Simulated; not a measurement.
# Screening of a field by six layers of BaO(110)

Six layers of BaO(110) in a weak electric field along the normal (PBEsol in the unnamed code), with the atoms held in place. The curve is the change of the local field over that of the applied one, averaged over planes and then over 2.0 Å along z; ticks mark the 6 atomic layers.

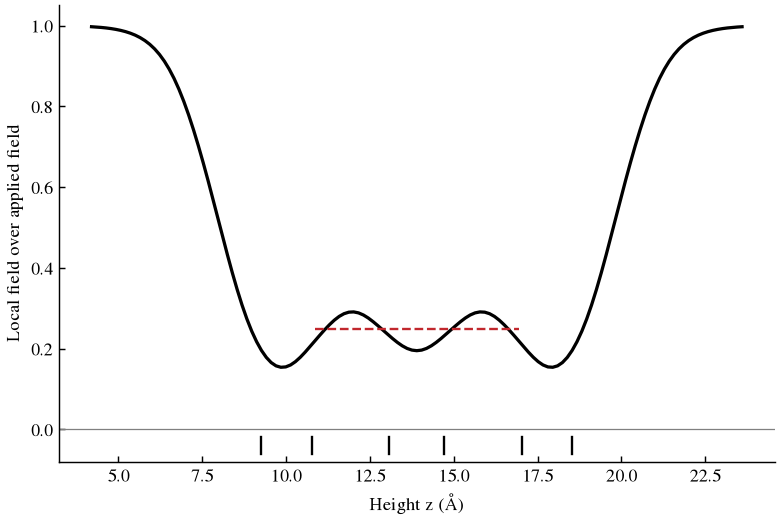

At the edges of the plot the field comes close to the applied one. In the middle it averages 0.25 of the applied field (dashed), whose inverse, about 4.0, is a rough figure for the permittivity of the interior across the layers, from the electrons alone since the atoms are held. It isn't uniform: in the inner half of that range it swings between 0.19 and 0.28.

Values given without a source come from calculations.

Measured cost of this study's runs, whether or not they are used above (unnamed code, SCF, PBEsol, BaO, 12 atoms, k-mesh 8×6×1, cutoff 420 eV): 2 runs, 9.8 s each, on 16 threads of Arm Neoverse V2, shared host.
